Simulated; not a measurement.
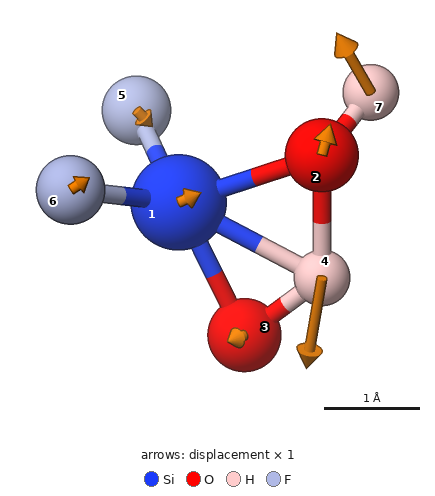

A relaxation of SiH2O2F2 (started from a transition state, displaced along its imaginary mode). The starting structure is drawn; orange arrows show the displacements, at their true length. The two geometries are superimposed by the best rigid fit.

The picture is a ball-and-stick view, seen face on.

Theory: RKS PBE0-D4/def2-TZVP.

Input file:
```yaml
crystal:
  periodic: [false, false, false]
  atoms:
    - {symbol: Si, position_ang: [-0.364419, 0.069856, 0.473524]}
    - {symbol: O, position_ang: [1.010918, -0.195536, -0.477604]}
    - {symbol: O, position_ang: [-1.137182, -0.829463, -0.580521]}
    - {symbol: H, position_ang: [-0.133919, -0.776691, -0.991999]}
    - {symbol: F, position_ang: [-0.621558, 1.622966, 0.591266]}
    - {symbol: F, position_ang: [-0.161732, -0.417239, 1.960887]}
    - {symbol: H, position_ang: [1.407893, 0.526107, -0.975454]}
basis:
  gaussian: {orbitals: def2-TZVP}
hamiltonian: {xc: pbe0, dispersion: d4}
relax: {f_tol: 0.005, max_steps: 200}
```

Command:
```bash
dft run in.yaml --threads 4 --pin off --events-out ev --progress --plain --max-ram 9574MiB
```

Question: Which element moves most?

Answer: Hydrogen: up to 1.13 Å, against 0.35 Å for oxygen.

Question: What happened in the run?

Answer: The largest move after the best rigid fit is that of H4, 1.13 Å. Largest moves by element: H 1.13 Å, O 0.35 Å, Si 0.28 Å, F 0.27 Å. Among the contacts that change: O2–H4 1.383 → 2.806 Å, Si1–H4 1.708 → 2.232 Å, O3–H4 1.086 → 0.957 Å, Si1–O2 1.693 → 1.616 Å. Bond angles that change, for instance: Si1–O3–H4 76.9° → 118.7°, O2–Si1–O3 86.2° → 110.0°, O3–Si1–F6 120.9° → 107.1°. Among other motions, groups turn about Si1–O2 by about 55°, Si1–O3 by about 35°. After 15 accepted moves (18 points after the start) the energy has fallen by 163.2 kJ/mol. The largest force component goes from 2.4 to 0.0047 eV/Å. The line search rejected the trial steps at points 9, 15, 17 of the run, counted from 0. The forces were under the threshold at step 16 (counted from 0), but the run went on from there. Cost: 29 s on 4 threads of Arm Neoverse V2 (shared host).
